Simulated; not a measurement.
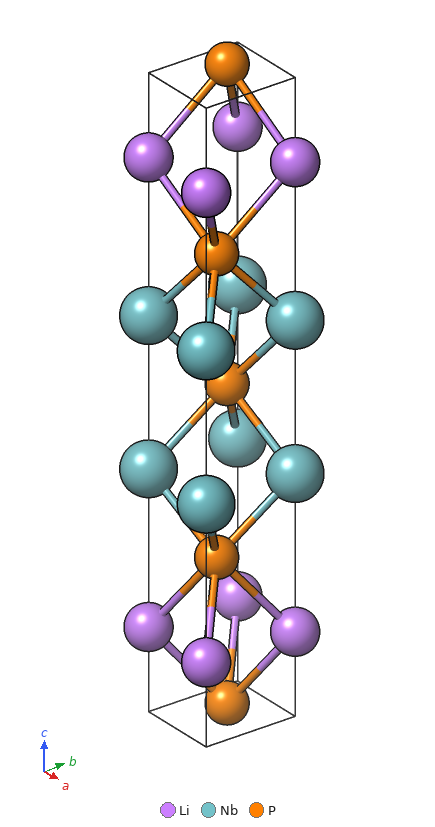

Shown here is a ball-and-stick view of the crystal, taken slightly off an axis. One conventional unit cell is outlined, and atoms on its boundary appear in each equivalent place. Cell: a = 3.23 Å, b = 3.23 Å, c = 14.46 Å, α = 90.00°, β = 90.00°, γ = 120.00°.

It derives from a structure type filled with these elements by a generator (whether the compound takes this form wasn't checked). Earlier steps of the study, as a rule a relaxation of our own, may have changed the cell and positions, so they can lie some per cent off the listed ones. It went into a calculation with the program.

Question: Characterise what is shown.

Answer: Chemical formula LiNbP$_{2}$. It is primitive hexagonal, space group P-6m2 (No. 187). With Z = 2, the cell contains 2 Li, 2 Nb, 4 P. The coordination shell of Li holds six P at about 2.6 Å. Nb is surrounded by six P in a distorted octahedral arrangement at about 2.5 Å. P takes three kinds of site: 1c with six Li in a distorted trigonal prismatic arrangement at about 2.7 Å; 1d with six Nb in a trigonal prismatic arrangement at about 2.5 Å; 2i with three Li and three Nb in a distorted trigonal prismatic arrangement (about 2.6 Å to Li, 2.5 Å to Nb). Not all metal-metal contacts are counted. With all bonds counted the structure is a three-dimensional framework. Leaving out the bonds to Li, what remains is Nb2P3 layers parallel to (001).

Results below were computed with DFT PBE, scalar-relativistic, plane waves, PAW; the settings were plane waves up to 420 eV, the zone sampled with 12×12×4 points, Gaussian smearing of 0.1 eV, no spin polarisation.

Question: What is the band gap, if any?

Answer: A metal: bands cross the Fermi level.

Question: How are the electrons shared out in a Bader analysis?

Answer: Li +0.86 e; Nb +1.16 e; P -1.11 to -0.90 e.

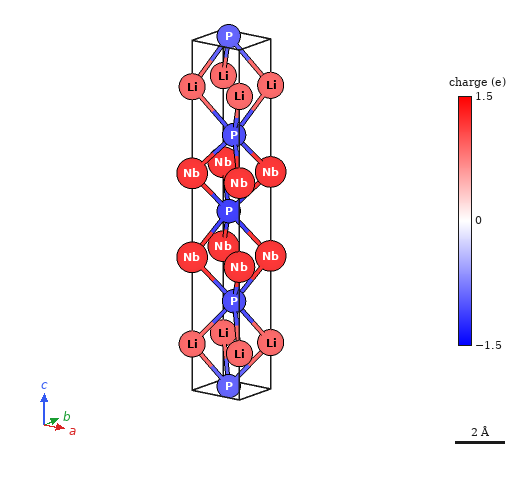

The atoms coloured by those charges. The run's cell of 8 atoms is drawn.

Question: Are forces and stress small enough to call this relaxed?

Answer: Yes. The largest force is 0.01 eV/Å. The pressure is 0.0 GPa, close to zero.

The PBE single point behind this (8 atoms in its input) took 4.9 min of wall time on one thread of Arm Neoverse N1, with a peak memory of 0.7 GiB. Launch command: `dft run input.yaml --threads 1 --pin off --max-ram 2560MiB --backend cpu --events-out ev --progress --plain --runs-dir out`. The host was shared, and the program was a development build.
